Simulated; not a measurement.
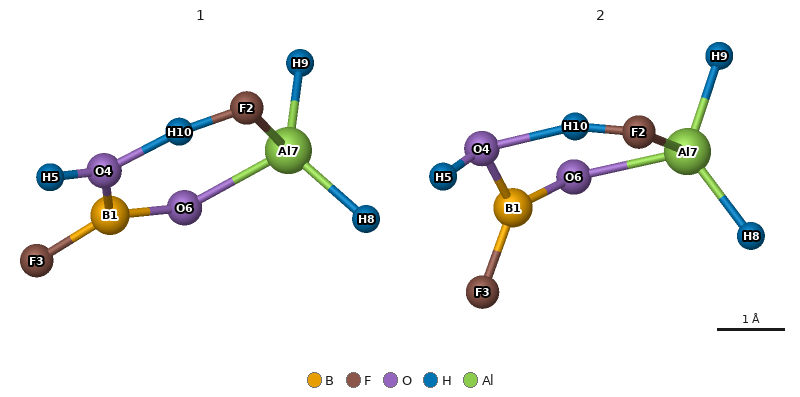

Two geometries of AlBH4O2F2, drawn at one scale. One is the start of a relaxation, the other its converged end. A ball-and-stick model, seen at a tilt.

All numbers below come from RKS PBE-D4/def2-SVP. (no spin polarisation; force threshold 0.03 eV/Å; at most 50 steps)

### Which geometry has the lower energy?

Structure 1 is the relaxed one. The run was meant to prepare an end point of a later path (reaction) calculation, from a guessed geometry; whether the relaxed structure still is that end point isn't judged here. The energy falls by 0.575 eV in 10 accepted moves (12 points after the start). The largest force component goes from 2.5 to 0.027 eV/Å. The line search rejected the trial steps at points 8, 11 of the run, counted from 0. The forces were under the threshold at step 10 (counted from 0), but the run went on from there. The largest move after the best rigid fit is that of F3, 0.98 Å. Largest moves by element: F 0.98 Å, O 0.50 Å, H 0.43 Å, B 0.17 Å, Al 0.11 Å. Among the contacts that change: O4–H10 1.455 → 1.295 Å, F2–H10 0.965 → 1.080 Å, F2–Al7 1.978 → 1.923 Å, B1–O6 1.358 → 1.313 Å. Bond angles that change, for instance: F2–Al7–O6 82.3° → 93.4°, B1–O6–Al7 125.6° → 131.8°, B1–O4–H5 113.4° → 119.2°.

Run time: the PBE-D4/def2-SVP relaxation behind this (10 atoms in its input) took 14 s (wall time) on 4 threads of Arm Neoverse V2, with a peak memory of 0.16 GiB. Command: `dft run input.yaml --threads 4 --pin off --max-ram 5120MiB --backend cpu --events-out ev --progress --plain --runs-dir out`. The host was shared, so the time is rough. The program was a development build.
